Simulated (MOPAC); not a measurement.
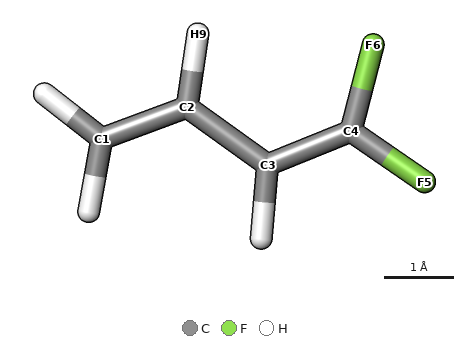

The structure as given in the input (stick view, seen on its broad side; atoms are numbered from 1 in the order of the input). Bond lengths as drawn: C–C 1.32 to 1.45 Å, C–F 1.31 Å and C–H 1.07 to 1.09 Å.

## Run report: C$_{4}$H$_{4}$F$_{2}$, geometry relaxation (part 1 of 2)

- system: C$_{4}$H$_{4}$F$_{2}$, SMILES C=CC=C(F)F
- method: PM6-DH+, closed shell, dispersion DH+ (MOPAC 23.2.5)

The atoms were displaced at random from an optimised geometry.

Input (calc.mop):
```
PM6-DH+ CYCLES=300 DISP PRECISE GNORM=0.05 BONDS AUX(PRECISION=6) T=10M THREADS=1
C4H4F2 charge 0

C      0.306547    -1.765262     0.586055
C      0.010285    -0.461689     0.586103
C      0.034618     0.378529    -0.597559
C     -0.265388     1.666404    -0.559999
F     -0.254869     2.443240    -1.614757
F     -0.570892     2.369936     0.502401
H      0.540642    -2.284693    -0.339154
H      0.276263    -2.348211     1.480031
H     -0.257790     0.015479     1.521618
H      0.266143    -0.047288    -1.564100
```

Run on 1 thread of Intel Xeon (Granite Rapids), 192 GiB of memory available, shared host.

Command:
```bash
mopac calc.mop
```

Output:
```
MOPAC v23.2.5
PM6-DH+ CALCULATION RESULTS

 *  PM6-DH+    - CORRECT DISPERSION AND HYDROGEN BOND TERMS USING PM6-DH+
 *  PRECISE    - TIGHTER CRITERIA TO BE USED
 *  THREADS=1  - MULTI-THREADING NOT USED
 *  CYCLES=    - DO A MAXIMUM OF 300 STEPS
 *  GNORM      - EXIT WHEN GRADIENT NORM DROPS BELOW 0.050
 *  AUX        - OUTPUT AUXILIARY INFORMATION
 *  DISP       - PRINT DISPERSION AND HYDROGEN BOND ENERGIES
 *  BONDS      - FINAL BOND-ORDER MATRIX TO BE PRINTED
PM6-DH+ CYCLES=300 DISP PRECISE GNORM=0.05 BONDS AUX(PRECISION=6) T=10M THREADS=1
 C4H4F2 charge 0

   ATOM   CHEMICAL          X               Y               Z
  NUMBER   SYMBOL      (ANGSTROMS)     (ANGSTROMS)     (ANGSTROMS)

     1       C          0.30654700  *  -1.76526200  *   0.58605500  *
     2       C          0.01028500  *  -0.46168900  *   0.58610300  *
     3       C          0.03461800  *   0.37852900  *  -0.59755900  *
     4       C         -0.26538800  *   1.66640400  *  -0.55999900  *
     5       F         -0.25486900  *   2.44324000  *  -1.61475700  *
     6       F         -0.57089200  *   2.36993600  *   0.50240100  *
     7       H          0.54064200  *  -2.28469300  *  -0.33915400  *
     8       H          0.27626300  *  -2.34821100  *   1.48003100  *
     9       H         -0.25779000  *   0.01547900  *   1.52161800  *
    10       H          0.26614300  *  -0.04728800  *  -1.56410000  *

          CARTESIAN COORDINATES

    NO.       ATOM           X           Y           Z

     1         C          0.3065     -1.7653      0.5861
     2         C          0.0103     -0.4617      0.5861
     3         C          0.0346      0.3785     -0.5976
     4         C         -0.2654      1.6664     -0.5600
     5         F         -0.2549      2.4432     -1.6148
     6         F         -0.5709      2.3699      0.5024
     7         H          0.5406     -2.2847     -0.3392
     8         H          0.2763     -2.3482      1.4800
     9         H         -0.2578      0.0155      1.5216
    10         H          0.2661     -0.0473     -1.5641

 "Third-Generation Hydrogen-Bonding Corrections for Semiempirical QM Methods and Force Fields"

           Empirical Formula: C4 H4 F2  =    10 atoms

      MOLECULAR POINT GROUP   :   Cs

      RHF CALCULATION, NO. OF DOUBLY OCCUPIED LEVELS = 17

          Geometry optimization using EF

          DIAGONAL MATRIX USED AS START HESSIAN
```

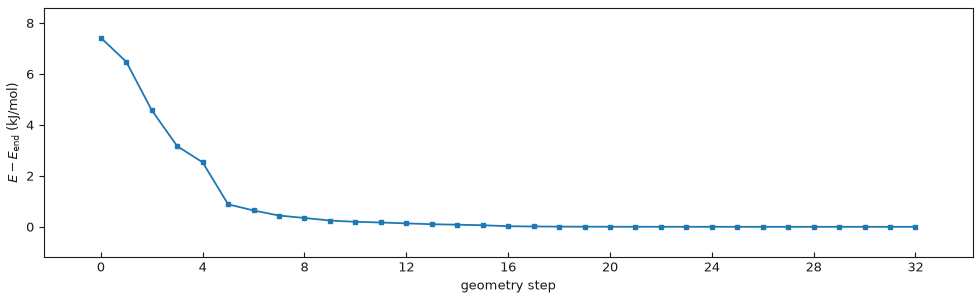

Progress of the relaxation, step by step (steps are counted from 0).

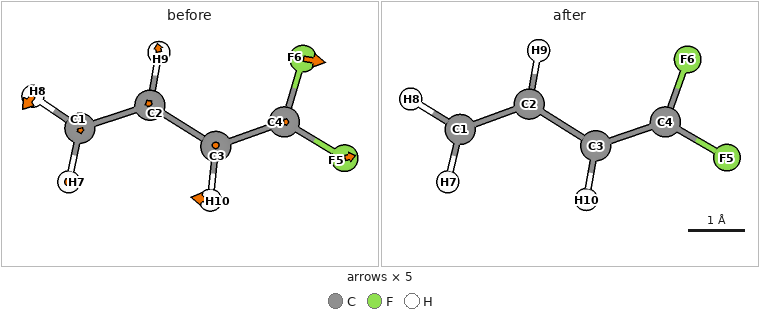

Before (left) and after (right) the relaxation, at one scale (ball-and-stick view, seen at a tilt). The orange arrows give the displacements, magnified 5 times. The largest move after the best rigid fit is that of F6, 0.085 Å. Largest moves by element: F 0.085 Å, H 0.074 Å, C 0.026 Å. Among the contacts that change: C3–H10 1.081 → 1.097 Å, C1–H8 1.068 → 1.081 Å, C3–C4 1.323 → 1.334 Å, C2–C3 1.452 → 1.463 Å. Among the angles that change: H7–C1–H8 117.3° → 113.0°, F5–C4–F6 109.7° → 105.7°, C2–C3–H10 120.3° → 116.5°. The energy falls by 7.42 kJ/mol in 32 geometry steps. The largest force component goes from 1.6 to 0.00085 eV/Å. (Atoms are counted from 1 in the order of the input.)

```
 CYCLE:     1 TIME:   0.000 TIME LEFT: 10.00M  GRAD.:    58.708 HEAT: -68.86099
 CYCLE:     2 TIME:   0.008 TIME LEFT: 10.00M  GRAD.:    44.541 HEAT: -69.08644
 CYCLE:     3 TIME:   0.000 TIME LEFT: 10.00M  GRAD.:    24.641 HEAT: -69.54057
 CYCLE:     4 TIME:   0.000 TIME LEFT: 10.00M  GRAD.:    24.550 HEAT: -69.87768
 CYCLE:     5 TIME:   0.000 TIME LEFT: 10.00M  GRAD.:    62.080 HEAT: -70.03016
 CYCLE:     6 TIME:   0.000 TIME LEFT: 10.00M  GRAD.:    14.951 HEAT: -70.42365
 CYCLE:     7 TIME:   0.008 TIME LEFT: 10.00M  GRAD.:    11.772 HEAT: -70.48176
 CYCLE:     8 TIME:   0.000 TIME LEFT: 10.00M  GRAD.:     9.452 HEAT: -70.52926
 CYCLE:     9 TIME:   0.000 TIME LEFT: 10.00M  GRAD.:    11.044 HEAT: -70.55197
 CYCLE:    10 TIME:   0.000 TIME LEFT: 10.00M  GRAD.:     8.044 HEAT: -70.57597
 CYCLE:    11 TIME:   0.000 TIME LEFT: 10.00M  GRAD.:     7.468 HEAT: -70.58802
 CYCLE:    12 TIME:   0.008 TIME LEFT: 10.00M  GRAD.:     6.115 HEAT: -70.59442
 CYCLE:    13 TIME:   0.000 TIME LEFT: 10.00M  GRAD.:     4.375 HEAT: -70.60285
 CYCLE:    14 TIME:   0.000 TIME LEFT: 10.00M  GRAD.:     1.607 HEAT: -70.61055
 CYCLE:    15 TIME:   0.000 TIME LEFT: 10.00M  GRAD.:     2.010 HEAT: -70.61525
 CYCLE:    16 TIME:   0.000 TIME LEFT: 10.00M  GRAD.:     5.730 HEAT: -70.62002
 CYCLE:    17 TIME:   0.000 TIME LEFT: 10.00M  GRAD.:     2.228 HEAT: -70.62962
 CYCLE:    18 TIME:   0.000 TIME LEFT: 10.00M  GRAD.:     1.317 HEAT: -70.63174
 CYCLE:    19 TIME:   0.000 TIME LEFT: 10.00M  GRAD.:     0.994 HEAT: -70.63325
 CYCLE:    20 TIME:   0.000 TIME LEFT: 10.00M  GRAD.:     0.685 HEAT: -70.63399
 CYCLE:    21 TIME:   0.008 TIME LEFT: 10.00M  GRAD.:     0.346 HEAT: -70.63447
 CYCLE:    22 TIME:   0.000 TIME LEFT: 10.00M  GRAD.:     0.289 HEAT: -70.63463
 CYCLE:    23 TIME:   0.000 TIME LEFT: 10.00M  GRAD.:     0.248 HEAT: -70.63478
 CYCLE:    24 TIME:   0.000 TIME LEFT: 10.00M  GRAD.:     0.200 HEAT: -70.63486
 CYCLE:    25 TIME:   0.000 TIME LEFT: 10.00M  GRAD.:     0.148 HEAT: -70.63491
 CYCLE:    26 TIME:   0.000 TIME LEFT: 10.00M  GRAD.:     0.120 HEAT: -70.63493
 CYCLE:    27 TIME:   0.000 TIME LEFT: 10.00M  GRAD.:     0.124 HEAT: -70.63496
 CYCLE:    28 TIME:   0.000 TIME LEFT: 10.00M  GRAD.:     0.181 HEAT: -70.63500
 CYCLE:    29 TIME:   0.000 TIME LEFT: 10.00M  GRAD.:     0.312 HEAT: -70.63506
 CYCLE:    30 TIME:   0.008 TIME LEFT: 10.00M  GRAD.:     0.247 HEAT: -70.63510
 CYCLE:    31 TIME:   0.000 TIME LEFT: 10.00M  GRAD.:     0.237 HEAT: -70.63512
 CYCLE:    32 TIME:   0.000 TIME LEFT: 10.00M  GRAD.:     0.050 HEAT: -70.63516
 CYCLE:    33 TIME:   0.000 TIME LEFT: 10.00M  GRAD.:     0.038 HEAT: -70.63516

     GRADIENT =  0.03811 IS LESS THAN CUTOFF =  0.05000

 -------------------------------------------------------------------------------
 PM6-DH+ CYCLES=300 DISP PRECISE GNORM=0.05 BONDS AUX(PRECISION=6) T=10M THREADS=1
 C4H4F2 charge 0

     GEOMETRY OPTIMISED USING EIGENVECTOR FOLLOWING (EF).
     SCF FIELD WAS ACHIEVED

                              PM6-DH+ CALCULATION

          FINAL HEAT OF FORMATION =        -70.63516 KCAL/MOL =    -295.53751 KJ/MOL

          TOTAL ENERGY            =     -34255.74759 KCAL/MOL = ELECTRONIC ENERGY + CORE-CORE REPULSION
          ENERGY OF ATOMS         =      34185.57895 KCAL/MOL
                              SUM =        -70.16864 KCAL/MOL
          DISPERSION ENERGY       =         -0.46652 KCAL/MOL
                              SUM =        -70.63516 KCAL/MOL = FINAL HEAT OF FORMATION

          TOTAL ENERGY            =      -1485.46981 EV
          ELECTRONIC ENERGY       =      -4270.66587 EV
          CORE-CORE REPULSION     =       2785.19606 EV
          COSMO AREA              =        122.04 SQUARE ANGSTROMS
          COSMO VOLUME            =        106.69 CUBIC ANGSTROMS

          GRADIENT NORM           =          0.03811          =       0.01205 PER ATOM
          IONIZATION POTENTIAL    =          9.797286 EV
          HOMO LUMO ENERGIES (EV) =         -9.797 -0.297
          NO. OF FILLED LEVELS    =         17
          MOLECULAR WEIGHT        =         90.0724         POINT GROUP:  Cs

          MOLECULAR DIMENSIONS (Angstroms)

            Atom       Atom       Distance
            H     8    F     5     5.79418
            H     7    F     6     3.29092
            H     9    F     6     0.00437

          SCF CALCULATIONS        =         40

          WALL-CLOCK TIME         =      0.039 SECONDS
          COMPUTATION TIME        =      0.041 SECONDS

   ATOM   CHEMICAL          X               Y               Z
  NUMBER   SYMBOL      (ANGSTROMS)     (ANGSTROMS)     (ANGSTROMS)

     1       C          0.30381058  *  -1.78529887  *   0.56661916  *
     2       C          0.01511549  *  -0.48271002  *   0.61419416  *
     3       C          0.02415819  *   0.36565934  *  -0.57729333  *
     4       C         -0.25678114  *   1.66947017  *  -0.56248042  *
     5       F         -0.26116636  *   2.47251433  *  -1.61093530  *
     6       F         -0.58247669  *   2.42514908  *   0.46838376  *
     7       H          0.56403160  *  -2.31565261  *  -0.33832055  *
     8       H          0.29983294  *  -2.42020265  *   1.44178156  *
     9       H         -0.24221955  *   0.00419399  *   1.55930962  *
    10       H          0.28041734  *  -0.12428469  *  -1.52455017  *

                             CARTESIAN COORDINATES

   1    C        0.303810583    -1.785298871     0.566619160
   2    C        0.015115491    -0.482710019     0.614194158
   3    C        0.024158189     0.365659342    -0.577293327
   4    C       -0.256781141     1.669470166    -0.562480422
   5    F       -0.261166358     2.472514328    -1.610935304
   6    F       -0.582476691     2.425149082     0.468383759
   7    H        0.564031599    -2.315652609    -0.338320550
   8    H        0.299832941    -2.420202652     1.441781561
   9    H       -0.242219550     0.004193989     1.559309624
  10    H        0.280417343    -0.124284690    -1.524550173

           Empirical Formula: C4 H4 F2  =    10 atoms

      MOLECULAR POINT GROUP   :   Cs

                  EIGENVALUES
 -42.73295 -42.63091 -28.58180 -26.40877 -22.00888 -20.39154 -18.62012 -18.16882
 -18.07517 -16.75164 -16.04107 -15.93688 -14.79274 -14.10527 -12.57119 -12.28671
  -9.79729  -0.29689   1.42978   2.08087   2.47818   4.01426   4.42328   5.18243
   5.52130   5.60049   6.05123   6.19446

              NET ATOMIC CHARGES AND DIPOLE CONTRIBUTIONS

  ATOM NO.   TYPE          CHARGE      No. of ELECS.   s-Pop       p-Pop
    1          C          -0.339263        4.3393     1.12085     3.21841
    2          C          -0.051893        4.0519     1.09328     2.95862
    3          C          -0.317262        4.3173     1.10499     3.21227
    4          C           0.321892        3.6781     1.13237     2.54574
    5          F          -0.136290        7.1363     1.96834     5.16795
    6          F          -0.132723        7.1327     1.96814     5.16458
    7          H           0.155372        0.8446     0.84463
    8          H           0.156661        0.8433     0.84334
    9          H           0.146011        0.8540     0.85399
   10          H           0.197494        0.8025     0.80251
 DIPOLE           X         Y         Z       TOTAL
 POINT-CHG.     0.352    -1.775     0.169     1.818
 HYBRID        -0.080     0.459    -0.112     0.479
 SUM            0.272    -1.316     0.058     1.346

          ATOMIC ORBITAL ELECTRON POPULATIONS

     Atom    s        px        py        pz
    1  C   1.12085   1.03226   1.03605   1.15010
    2  C   1.09328   0.98065   0.97388   1.00409
    3  C   1.10499   1.12314   0.98034   1.10879
    4  C   1.13237   0.93549   0.86606   0.74419
    5  F   1.96834   1.96309   1.69679   1.50806
    6  F   1.96814   1.91663   1.72552   1.52243
    7  H   0.84463
    8  H   0.84334
    9  H   0.85399
   10  H   0.80251

          BONDING CONTRIBUTION OF EACH M.O.

  0.2094  0.1884  1.8784  1.8608  1.7294  1.7619  1.2197  0.3922  1.2799  0.0764
  0.6620  1.0883  1.9255  1.8680  2.0032  1.8071  1.8532 -2.0780 -2.0508 -2.1764
 -1.8487 -1.9182 -1.9312 -1.9294 -1.9403 -1.9909 -1.9670 -1.9727

            (VALENCIES)   BOND ORDERS

     1  C     (3.951)     2  C 1.947     7  H 0.966     8  H 0.965     4  C 0.063

     2  C     (3.967)     1  C 1.947     3  C 1.040     9  H 0.963     5  F 0.011

     3  C     (3.941)     4  C 1.852     2  C 1.040    10  H 0.940     6  F 0.048     5  F 0.046

     4  C     (3.884)     3  C 1.852     6  F 0.981     5  F 0.979     1  C 0.063

     5  F     (1.083)     4  C 0.979     3  C 0.046     6  F 0.042     2  C 0.011

     6  F     (1.086)     4  C 0.981     3  C 0.048     5  F 0.042    10  H 0.010

     7  H     (0.976)     1  C 0.966

     8  H     (0.975)     1  C 0.965

     9  H     (0.979)     2  C 0.963

    10  H     (0.961)     3  C 0.940     6  F 0.010

 *                    *
 * JOB ENDED NORMALLY *
 *                    *

 TOTAL JOB TIME:             0.04 SECONDS

 == MOPAC DONE ==
```

Trajectory as extended XYZ (Å, eV, eV/Å), 33 frames, from step=0 to step=32:
```
10
Properties=species:S:1:pos:R:3:forces:R:3 step=0 energy=-2.98610
C     0.3065   -1.7653    0.5861   -0.1880   0.3081  -0.6428
C     0.0103   -0.4617    0.5861    0.1720  -0.4272   0.2313
C     0.0346    0.3785   -0.5976    0.1792  -1.5756  -0.0585
C    -0.2654    1.6664   -0.5600   -0.1840   1.2614   0.1692
F    -0.2549    2.4432   -1.6148   -0.1423   0.6468  -0.1275
F    -0.5709    2.3699    0.5024   -0.1506   0.5424   0.0210
H     0.5406   -2.2847   -0.3392    0.1041  -0.1662   0.2479
H     0.2763   -2.3482    1.4800    0.0907  -0.3304   0.1510
H    -0.2578    0.0155    1.5216   -0.0756   0.2446   0.2600
H     0.2661   -0.0473   -1.5641    0.1944  -0.5038  -0.2517
10
Properties=species:S:1:pos:R:3:forces:R:3 step=1 energy=-2.99587
C     0.3059   -1.7635    0.5826   -0.1126  -0.1354  -0.3639
C     0.0116   -0.4652    0.5888    0.0675  -0.0677   0.2199
C     0.0361    0.3666   -0.5974   -0.3415   0.8331  -0.0385
C    -0.2663    1.6743   -0.5587    0.3581  -1.0981  -0.0139
F    -0.2553    2.4461   -1.6161   -0.1354   0.6142  -0.1016
F    -0.5720    2.3730    0.5021   -0.1679   0.5884   0.1080
H     0.5415   -2.2861   -0.3367    0.1121  -0.1878   0.1725
H     0.2769   -2.3506    1.4817    0.0918  -0.2599   0.0315
H    -0.2583    0.0171    1.5238   -0.0543   0.2038   0.2149
H     0.2675   -0.0512   -1.5658    0.1822  -0.4907  -0.2288
10
Properties=species:S:1:pos:R:3:forces:R:3 step=2 energy=-3.01556
C     0.3052   -1.7645    0.5781   -0.0810  -0.3385  -0.0482
C     0.0131   -0.4684    0.5935   -0.0105   0.2477   0.0613
C     0.0350    0.3665   -0.5973   -0.2135   0.3625  -0.0290
C    -0.2640    1.6675   -0.5582    0.1671  -0.2230  -0.0717
F    -0.2560    2.4515   -1.6185   -0.1258   0.3056   0.2481
F    -0.5739    2.3789    0.5025   -0.0663   0.3372  -0.1909
H     0.5430   -2.2888   -0.3330    0.1262  -0.2273   0.0481
H     0.2781   -2.3543    1.4834    0.0887  -0.1876  -0.0925
H    -0.2589    0.0198    1.5275   -0.0243   0.1391   0.1612
H     0.2698   -0.0582   -1.5690    0.1394  -0.4157  -0.0865
10
Properties=species:S:1:pos:R:3:forces:R:3 step=3 energy=-3.03018
C     0.3049   -1.7735    0.5777   -0.2194   0.5415  -0.0343
C     0.0148   -0.4655    0.5959    0.0934  -0.4811   0.0439
C     0.0324    0.3681   -0.5979   -0.0225  -0.2212  -0.0904
C    -0.2605    1.6636   -0.5604    0.0033   0.2656   0.0716
F    -0.2582    2.4565   -1.6111   -0.0932   0.3272   0.0472
F    -0.5755    2.3855    0.4952   -0.0398   0.2266  -0.1585
H     0.5462   -2.2953   -0.3311    0.1113  -0.2203   0.0072
H     0.2805   -2.3601    1.4811    0.0716  -0.2112  -0.0320
H    -0.2593    0.0232    1.5327    0.0184   0.0668   0.0648
H     0.2734   -0.0702   -1.5714    0.0767  -0.2939   0.0804
10
Properties=species:S:1:pos:R:3:forces:R:3 step=4 energy=-3.03680
C     0.3022   -1.7702    0.5808    0.1855  -0.9740  -0.2805
C     0.0182   -0.4757    0.5979   -0.3058   1.1814   0.0043
C     0.0297    0.3686   -0.6020    0.2956  -1.5842   0.1412
C    -0.2568    1.6601   -0.5600   -0.2493   1.2905  -0.0148
F    -0.2617    2.4649   -1.6007   -0.0430   0.3059  -0.1847
F    -0.5764    2.3929    0.4829   -0.0777   0.2246   0.1537
H     0.5509   -2.3069   -0.3315    0.0301  -0.0444   0.2004
H     0.2840   -2.3700    1.4761    0.0516  -0.1743   0.0018
H    -0.2589    0.0266    1.5380    0.0791  -0.0468  -0.1199
H     0.2775   -0.0872   -1.5678    0.0339  -0.1786   0.0986
10
Properties=species:S:1:pos:R:3:forces:R:3 step=5 energy=-3.05386
C     0.3014   -1.7756    0.5781    0.0216  -0.1176  -0.0712
C     0.0190   -0.4734    0.6020   -0.0925   0.0303  -0.0568
C     0.0301    0.3570   -0.6012   -0.0529   0.2343   0.1877
C    -0.2547    1.6600   -0.5593   -0.0032   0.2347  -0.3242
F    -0.2644    2.4777   -1.6041   -0.0126  -0.1266   0.2475
F    -0.5788    2.4014    0.4815    0.0069   0.0118  -0.0482
H     0.5556   -2.3185   -0.3256    0.0116   0.0010   0.1202
H     0.2877   -2.3823    1.4721    0.0271  -0.0902  -0.0309
H    -0.2574    0.0271    1.5366    0.0586  -0.0178  -0.0104
H     0.2812   -0.1044   -1.5577    0.0354  -0.1597  -0.0137
10
Properties=species:S:1:pos:R:3:forces:R:3 step=6 energy=-3.05638
C     0.3019   -1.7768    0.5757   -0.0172  -0.0617   0.1008
C     0.0182   -0.4743    0.6019   -0.0763   0.0128  -0.0052
C     0.0298    0.3588   -0.5964   -0.0259   0.2328  -0.0921
C    -0.2545    1.6634   -0.5666   -0.0192  -0.0782   0.2405
F    -0.2647    2.4760   -1.6009   -0.0114   0.1610  -0.1498
F    -0.5787    2.4022    0.4814    0.0332  -0.0444  -0.1473
H     0.5560   -2.3190   -0.3216    0.0402  -0.0584   0.0007
H     0.2883   -2.3849    1.4723    0.0239  -0.0467  -0.0798
H    -0.2564    0.0267    1.5362    0.0495  -0.0289   0.0143
H     0.2818   -0.1084   -1.5576    0.0030  -0.0882   0.1179
10
Properties=species:S:1:pos:R:3:forces:R:3 step=7 energy=-3.05844
C     0.3022   -1.7799    0.5766   -0.0562   0.1447   0.0616
C     0.0172   -0.4754    0.6016   -0.0359  -0.0628  -0.0110
C     0.0292    0.3627   -0.5958    0.0135  -0.0095  -0.0499
C    -0.2545    1.6656   -0.5627    0.0387  -0.1004  -0.1709
F    -0.2656    2.4781   -1.6022   -0.0031   0.0723  -0.0470
F    -0.5779    2.4013    0.4777   -0.0532   0.1578   0.1456
H     0.5572   -2.3211   -0.3188    0.0483  -0.0764  -0.0475
H     0.2895   -2.3883    1.4696    0.0171  -0.0662  -0.0176
H    -0.2549    0.0259    1.5365    0.0426  -0.0400   0.0129
H     0.2826   -0.1139   -1.5535   -0.0117  -0.0194   0.1237
10
Properties=species:S:1:pos:R:3:forces:R:3 step=8 energy=-3.05942
C     0.3019   -1.7814    0.5809   -0.0094   0.1205  -0.2157
C     0.0165   -0.4769    0.6006   -0.0327  -0.0301   0.0419
C     0.0292    0.3630   -0.5984   -0.0028  -0.0839   0.1679
C    -0.2534    1.6645   -0.5663   -0.0671   0.2380   0.0156
F    -0.2665    2.4827   -1.6040    0.0007  -0.0226   0.0713
F    -0.5786    2.4042    0.4805    0.0390  -0.0533  -0.1571
H     0.5598   -2.3264   -0.3197    0.0054   0.0161   0.0777
H     0.2913   -2.3938    1.4657    0.0066  -0.0913   0.0851
H    -0.2533    0.0243    1.5376    0.0378  -0.0356  -0.0217
H     0.2839   -0.1204   -1.5440    0.0224  -0.0578  -0.0650
```
